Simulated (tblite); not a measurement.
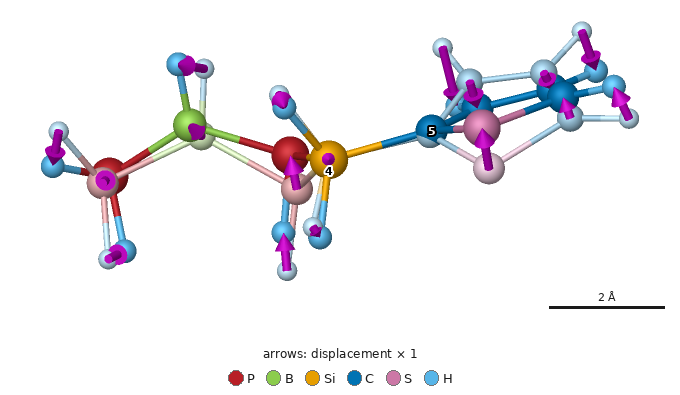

A relaxation of C4H9BP2SSi. The starting structure is drawn faded, the final one solid; purple arrows show the displacements, at their true length. The two geometries are superimposed by the best rigid fit.

The picture is a ball-and-stick view, seen at a tilt.

All numbers below come from GFN2-xTB geometry optimisation, gas phase (tblite 0.8.0). 

Q: Atoms of which element are displaced furthest, and by how much?

A: Hydrogen: up to 1.19 Å, against 0.86 Å for sulfur.

Q: What happened in the run?

A: Over 159 geometry steps the energy falls by 217.0 kJ/mol. The atom that moves furthest after the best rigid fit is an H atom (1.19 Å). Largest moves by element: H 1.19 Å, S 0.86 Å, B 0.70 Å, P 0.62 Å, C 0.60 Å, Si 0.20 Å. Some distances before and after: C–S 1.566 → 1.736 Å, B–P 1.943 → 1.843 Å, H–P 1.466 → 1.380 Å, B–P 1.938 → 1.873 Å. Bond angles that change, for instance: H–P–H 113.3° → 94.9°, S–C–H 133.8° → 119.4°, B–P–H 113.0° → 101.1°. Among other motions, torsion angles change about C–Si by about 50°.

Time and hardware: the GFN2-xTB geometry optimisation behind this (18 atoms in its input) took 12 s of wall time on one thread of Intel Xeon at 2.5 GHz, with a peak memory of 0.18 GiB. The host was shared with other jobs.
